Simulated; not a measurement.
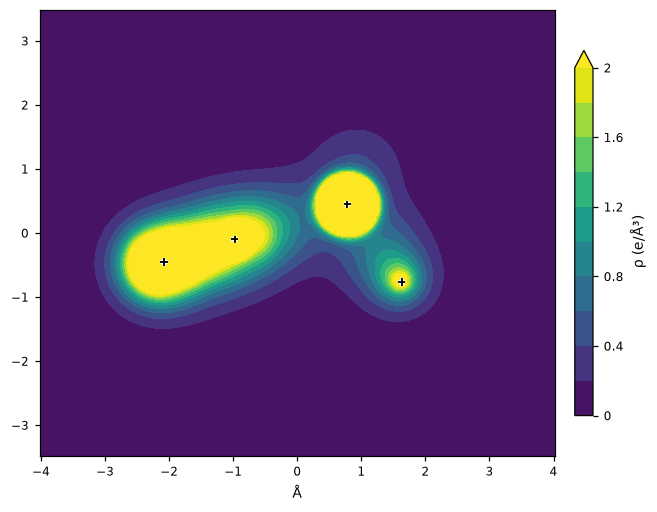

The total electron density on a plane through atoms (crosses mark nuclei in the plane).

These are results of RKS PBE0-D4/def2-TZVPP, not measurements.

Candidates:
A. CH2ClNSi (SMILES N#C[SiH2]Cl)
B. BCl2GeH3 (SMILES Cl[B](Cl)[GeH3])
C. C3H3LiO2 (SMILES [Li-]1[O]C=CC=[O+]1)

### Which candidate gave the map?

Candidate A: CH2ClNSi on the plane of atoms C2, Si3 and H6, which holds N, C, Si and H. C–N (1.15 Å): ρ is about 3.8 e/Å³ halfway. C–Si (1.84 Å): ρ at the midpoint is about 0.95 e/Å³.

Timing: 3 timed runs behind this (PBE0-D4/def2-TZVPP single point; inputs of 6 to 9 atoms) took 2.1 to 3.7 s of wall time each, on 2 threads (processor not recorded). The program was a development build.
